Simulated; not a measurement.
## Two runs on C

System: C (4 atoms in the cell).
Method of the first run: DFT PBE, scalar-relativistic, plane waves, PAW, spin-polarised.

The structure was made by a generator, so it may or may not be a known phase. Text and figures count atoms from 1; the logs count them from 0 in places.

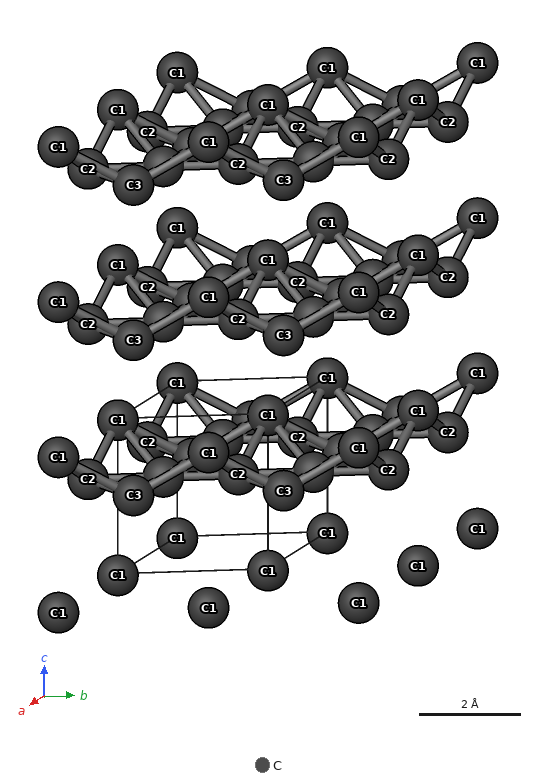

The input geometry (ball-and-stick view of the cell of the calculation, repeated 2 × 2 × 3, seen slightly off an axis; atoms are numbered from 1 in the order of the input). An atom can appear more than once, as a periodic image. Near neighbours in the periodic cell (some may lie outside the picture): C has 6 C at 1.51 to 1.73 Å.

## Input file, the first run
```yaml
crystal:
  lattice:
    - [3.01723717, 0.0, 0.0]
    - [-1.50861858, 2.61300403, 0.0]
    - [0.0, 0.0, 3.21535898]
  atoms:
    - { symbol: C, position: [0.0, 0.0, 0.9884156], spin: 1.0 }
    - { symbol: C, position: [0.5, 0.0, 0.72743244], spin: 1.0 }
    - { symbol: C, position: [0.0, 0.5, 0.72743244], spin: 1.0 }
    - { symbol: C, position: [0.5, 0.5, 0.72743244], spin: 1.0 }
basis:
  ecutwfc: 420
kpoints:
  mp_grid: { grid: [6, 6, 6] }
hamiltonian:
  xc: pbe
scf:
  occupations: { method: gaussian, width: 0.1 }
  lower_state_search: "off"
output:
  forces: true
  stress: true
  eigenvalues: true
  populations: true
magnetization:
  spin_polarized: true
```

Launched with:
```bash
dft run input.yaml --threads 1 --pin off --max-ram 2560MiB --backend cpu --events-out ev --progress --plain --runs-dir out
```

Hardware: 1 thread of Intel Xeon @ 2.70GHz, 189 GiB of memory available, shared host.

## Output, shortened to warnings, some set-up lines, iterations and results (the first run)
```
WARN: the starting moments were not kept: the SCF closed with an absolute magnetisation of 1.3e-4 μB, where they sum to 4 μB in size (4 sites). That is at most 0.1 of that sum. Measured as dr2_m measures the in/out step, that magnetisation stands 5.2e-9 eV from none, at or under the dr2_threshold of 1.0e-7 eV: it is no larger than a step whose dr2_m would equal this threshold. The system may hold …
Basis set: ecut = 420 eV, 503 PW (Γ), exchange–correlation on 48×48×48 points (8 copies of the dense FFT grid, shifted against one another)
Symmetry: 12 space group operations
k-points: 28 of 216 (time reversal used)
Initial density: superposition of atomic densities (chi_scale 0.1, normalization cell)
[...]
SCF iter   1: F=—  HF=-986.123867 eV  |F-HF|=—  |Δ(HF+E_count)|=         —  Δρ=1.03e-1 (↑7.23e-2 ↓1.03e-1)  dr2=2.06e0  dr2_m=1.41e0  M=0.790 μB ∫|m|=0.790 μB  β_m=0.30  …
SCF iter   2: F=—  HF=-986.472698 eV  |F-HF|=—  |Δ(HF+E_count)|=   3.49e-1  Δρ=7.51e-2 (↑5.19e-2 ↓7.51e-2)  dr2=1.08e0  dr2_m=7.40e-1  M=0.691 μB ∫|m|=0.691 μB  β_m=0.30  …
SCF iter   3: F=—  HF=-986.452880 eV  |F-HF|=—  |Δ(HF+E_count)|=   1.98e-2  Δρ=4.40e-2 (↑3.96e-2 ↓4.40e-2)  dr2=4.61e-2  dr2_m=3.98e-1  M=0.611 μB ∫|m|=0.611 μB  β_m=0.30  …
SCF iter   4: F=—  HF=-986.614455 eV  |F-HF|=—  |Δ(HF+E_count)|=   1.62e-1  Δρ=3.39e-2 (↑3.39e-2 ↓3.34e-2)  dr2=1.15e-2  dr2_m=2.59e-1  M=0.441 μB ∫|m|=0.441 μB  β_m=0.30  …
SCF iter   5: F=—  HF=-986.722486 eV  |F-HF|=—  |Δ(HF+E_count)|=   1.08e-1  Δρ=2.51e-2 (↑2.51e-2 ↓2.51e-2)  dr2=4.22e-3  dr2_m=1.44e-1  M=0.380 μB ∫|m|=0.380 μB  β_m=0.30  …
[... 13 lines ...]
SCF iter  19: F=—  HF=-986.860090 eV  |F-HF|=—  |Δ(HF+E_count)|=   3.80e-7  Δρ=1.86e-5 (↑1.04e-5 ↓1.86e-5)  dr2=1.94e-7  dr2_m=7.00e-9  M=-0.004 μB ∫|m|=0.004 μB  β_m=0.72  …
SCF iter  20: F=-986.860090 eV  HF=-986.860090 eV  |F-HF|=5.09e-8  |Δ(HF+E_count)|=   6.24e-8  Δρ=1.13e-5 (↑6.69e-6 ↓1.13e-5)  dr2=7.52e-8  dr2_m=2.33e-9  M=-0.002 μB …
SCF iter  21: F=-986.860090 eV  HF=-986.860090 eV  |F-HF|=4.58e-9  |Δ(HF+E_count)|=   2.73e-8  Δρ=2.98e-6 (↑1.95e-6 ↓2.98e-6)  dr2=6.24e-9  dr2_m=1.76e-10  M=-0.000 μB …
SCF iter  22: F=-986.860090 eV  HF=-986.860090 eV  |F-HF|=4.23e-10  |Δ(HF+E_count)|=  6.69e-10  Δρ=8.28e-7 (↑8.28e-7 ↓5.38e-7)  dr2=5.51e-10  dr2_m=1.15e-11  M=-0.000 μB …
SCF 1 converged in 22 iterations: F = -986.860090 eV  dr2 = 5.51e-10
SCF converged after 22 iterations
Magnetization: -0.0001 μB (7.9999 up, 8.0001 down)
Absolute magnetization: 0.0001 μB (∫|ρ↑−ρ↓|, with the PAW one-centre terms)
Spin contamination: 0.0000 ħ² per cell (⟨S²⟩ above its minimum at these occupations)
Per-site moments (μB) at R_I (Å): [(-3.199802047792023e-5, 0.7120985936802584), (-1.5834076627587818e-5, 0.6223051653047783), (-1.5834076627653185e-5, 0.6223051653047783), (-1.5834076627649573e-5, 0.6223051653047783)]
Free energy (F): -986.860090 eV
Harris-Foulkes:  -986.860090 eV  (|F-HF|=4.23e-10)
Internal energy: -986.846646 eV  (E = F + TS)
E sigma→0 (E₀):  -986.853368 eV
Entropy (-TS):   -0.013444 eV (-3.361 meV/atom)
Fermi energy:    12.945914 eV
--- Per-component energies (eV) ---
  E_band       = 34.567091
  E_kinetic    = 371.499805
  E_local      = -418.498769  (includes V_loc(G=0)·N_el)
  E_nonlocal   = 111.743352
  E_hartree    = 118.574688
  E_xc         = -195.661897
  E_vxc        = -242.901872  (∫ρ·V_xc dr)
  E_paw        = -395.166772  (= ΣΔE_a)
  E_vpaw       = -24.424777  (= ΣTr[D̂ρ^β])
  E_aug_tail   = 0.000023  (compensation charges beyond the density's cutoff)
  E_ewald      = -579.337076
  E_smearing   = -0.013444  (= −TS)
  E_closure    = 0.000000  (closes the sum)
  Σ components = -986.860090   (vs F -986.860090, Δ=0.00e0)
--- Forces (eV/Å), atoms counted from 1 ---
  atom   1  C     -0.00000000    -0.00000000     3.50536437
  atom   2  C      0.00000000    -0.00000000    -1.16844281
  atom   3  C      0.00000000     0.00000000    -1.16844281
  atom   4  C      0.00000000    -0.00000000    -1.16844281
  max |Σ_I F_I| component: 3.59e-5 eV/Å
--- Stress (GPa, compression-positive) ---
      102.277331      -0.000000       0.000000
       -0.000000     102.277331       0.000000
        0.000000      -0.000000      27.606899
  P = ⅓ Tr σ = 77.3872 GPa (773.872 kbar)
--- Löwdin populations: 4 sites ---
  site symbol       q [e]    m [muB]
     0      C      4.0319    -0.0000
     1      C      3.9136    -0.0000
     2      C      3.9136    -0.0000
     3      C      3.9136    -0.0000
  spilling = 0.014218 (of n_electrons = 16.000000)
```

For the second run the input was changed thus:
```diff
-    - { symbol: C, position: [0.0, 0.0, 0.9884156], spin: 1.0 }
-    - { symbol: C, position: [0.5, 0.0, 0.72743244], spin: 1.0 }
-    - { symbol: C, position: [0.0, 0.5, 0.72743244], spin: 1.0 }
-    - { symbol: C, position: [0.5, 0.5, 0.72743244], spin: 1.0 }
+    - { symbol: C, position: [0.0, 0.0, 0.9884156] }
+    - { symbol: C, position: [0.5, 0.0, 0.72743244] }
+    - { symbol: C, position: [0.0, 0.5, 0.72743244] }
+    - { symbol: C, position: [0.5, 0.5, 0.72743244] }
-  populations: true
-magnetization:
-  spin_polarized: true
```

Predict how the results change.

The energy is the same within 0.01 meV per atom. The SCF takes 7 iterations against 22. The two runs start from different initial densities, which also moves the count.

## Output, shortened to warnings, some set-up lines, iterations and results (the second run)
```
Basis set: ecut = 420 eV, 503 PW (Γ), exchange–correlation on 48×48×48 points (8 copies of the dense FFT grid, shifted against one another)
Symmetry: 12 space group operations
k-points: 28 of 216 (time reversal used)
Initial density: superposition of atomic densities (neutral atoms: chi_scale 0, normalization atom), corrected by the library's trained network
[...]
SCF iter   1: F=—  HF=-986.909343 eV  |F-HF|=—  |Δ(HF+E_count)|=         —  Δρ=2.87e-2  dr2=1.68e-1  ethr=1.77e-3  ⟨swp⟩=5.2  Hψ=1911  notcnv=0
SCF iter   2: F=—  HF=-986.860043 eV  |F-HF|=—  |Δ(HF+E_count)|=   4.93e-2  Δρ=9.78e-3  dr2=1.09e-2  ethr=1.05e-3  ⟨swp⟩=2.9  Hψ=799  notcnv=0  defer=1
SCF iter   3: F=—  HF=-986.860000 eV  |F-HF|=—  |Δ(HF+E_count)|=   4.29e-5  Δρ=3.31e-3  dr2=1.90e-3  ethr=6.82e-5  ⟨swp⟩=2.9  Hψ=577  notcnv=0  defer=1
SCF iter   4: F=—  HF=-986.860011 eV  |F-HF|=—  |Δ(HF+E_count)|=   1.14e-5  Δρ=1.29e-3  dr2=1.88e-4  ethr=1.19e-5  ⟨swp⟩=2.7  Hψ=527  notcnv=0  defer=1
SCF iter   5: F=—  HF=-986.860088 eV  |F-HF|=—  |Δ(HF+E_count)|=   7.73e-5  Δρ=1.90e-4  dr2=3.36e-6  ethr=1.18e-6  ⟨swp⟩=2.4  Hψ=507  notcnv=0  defer=1
SCF iter   6: F=—  HF=-986.860090 eV  |F-HF|=—  |Δ(HF+E_count)|=   1.87e-6  Δρ=2.61e-5  dr2=1.17e-7  ethr=2.10e-8  ⟨swp⟩=2.5  Hψ=577  notcnv=0  defer=1
SCF iter   7: F=-986.860090 eV  HF=-986.860090 eV  |F-HF|=1.07e-9  |Δ(HF+E_count)|=   6.82e-8  Δρ=2.25e-6  dr2=5.44e-10  ethr=6.25e-10  ⟨swp⟩=5.4  Hψ=1525  notcnv=0
SCF 1 converged in 7 iterations: F = -986.860090 eV  dr2 = 5.44e-10
SCF converged after 7 iterations
Free energy (F): -986.860090 eV
Harris-Foulkes:  -986.860090 eV  (|F-HF|=1.07e-9)
Internal energy: -986.846647 eV  (E = F + TS)
E sigma→0 (E₀):  -986.853368 eV
Entropy (-TS):   -0.013444 eV (-3.361 meV/atom)
Fermi energy:    12.945913 eV
--- Per-component energies (eV) ---
  E_band       = 34.567058
  E_kinetic    = 371.499787
  E_local      = -418.498735  (includes V_loc(G=0)·N_el)
  E_nonlocal   = 111.743358
  E_hartree    = 118.574665
  E_xc         = -195.661899
  E_vxc        = -242.901874  (∫ρ·V_xc dr)
  E_paw        = -395.166770  (= ΣΔE_a)
  E_vpaw       = -24.424770  (= ΣTr[D̂ρ^β])
  E_aug_tail   = 0.000023  (compensation charges beyond the density's cutoff)
  E_ewald      = -579.337076
  E_smearing   = -0.013444  (= −TS)
  E_closure    = 0.000000  (closes the sum)
  Σ components = -986.860090   (vs F -986.860090, Δ=0.00e0)
--- Forces (eV/Å), atoms counted from 1 ---
  atom   1  C     -0.00000000     0.00000000     3.50540730
  atom   2  C      0.00000000    -0.00000000    -1.16847765
  atom   3  C      0.00000000    -0.00000000    -1.16847765
  atom   4  C      0.00000000    -0.00000000    -1.16847765
  max |Σ_I F_I| component: 2.57e-5 eV/Å
--- Stress (GPa, compression-positive) ---
      102.277384      -0.000000       0.000000
       -0.000000     102.277384       0.000000
        0.000000      -0.000000      27.607094
  P = ⅓ Tr σ = 77.3873 GPa (773.873 kbar)
```

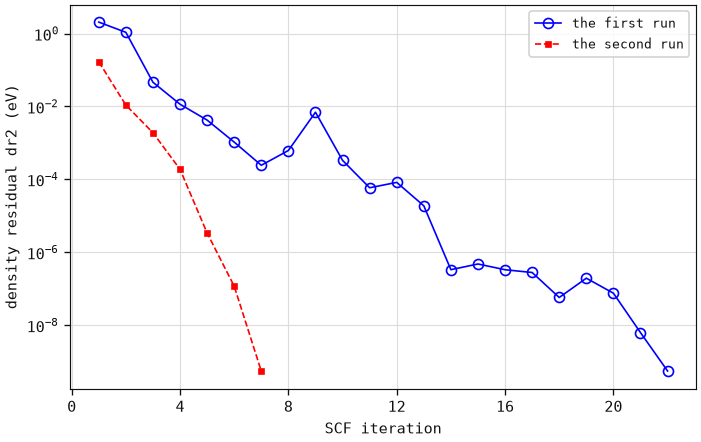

Convergence of the two runs: density residual dr2 against the SCF iteration. The first run takes 22 iterations in all, and the second run takes 7.

## The two runs side by side

```csv
quantity,the first run,the second run
outcome,converged,converged
free energy per atom (eV),−246.7150,−246.7150
"energy per atom, smearing taken to zero (eV)",−246.7133,−246.7133
gap on the mesh (eV),0.00,0.00
net moment of the cell (μB),0.00,–
absolute moment of the cell (μB),0.00,–
pressure (GPa),77.39,77.39
largest force (eV/Å),3.505,3.505
SCF iterations,22,7
irreducible k-points,28,28
plane waves at Γ,503,503
wall time (shared host),8.2 s,1.5 s
```

For the first run: Warnings: some starting moments were not kept.
